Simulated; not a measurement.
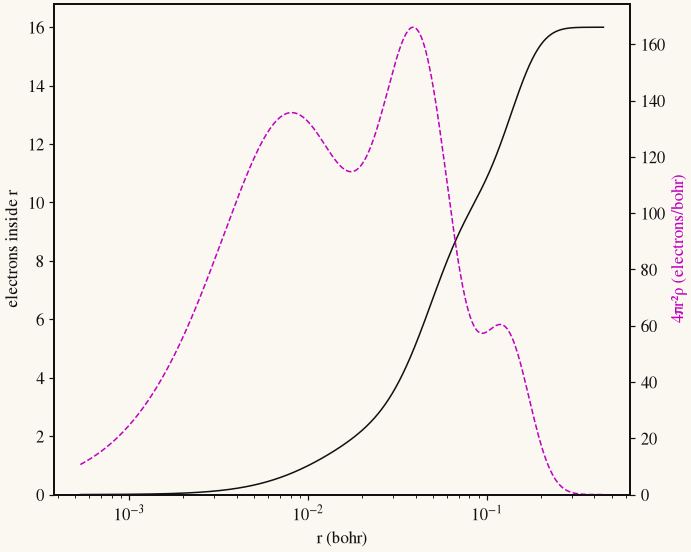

System: the Pu⁷⁸⁺ ion, configuration [Ne] 3s2 3p4 (high spin). The calculation used the in-house radial solver at this level: scalar-relativistic Kohn-Sham, r2SCAN, spin-polarised, spherical densities, finite nucleus.

The plot shows the number of electrons inside radius r (solid) and the radial density 4πr²ρ (dashed).

Q: Describe it and give its main numbers.

Answer: The count levels off at 16 electrons. Half of them lie within 0.0600 bohr, 90 % within 0.165 bohr and 99 % within 0.242 bohr. The radial density has minima at 0.0175 and 0.0945 bohr, where the count stands at 1.9 and 10.5; these part the shells that the density resolves.

The run behind this took 0.1 s of wall time on one thread (processor not recorded).
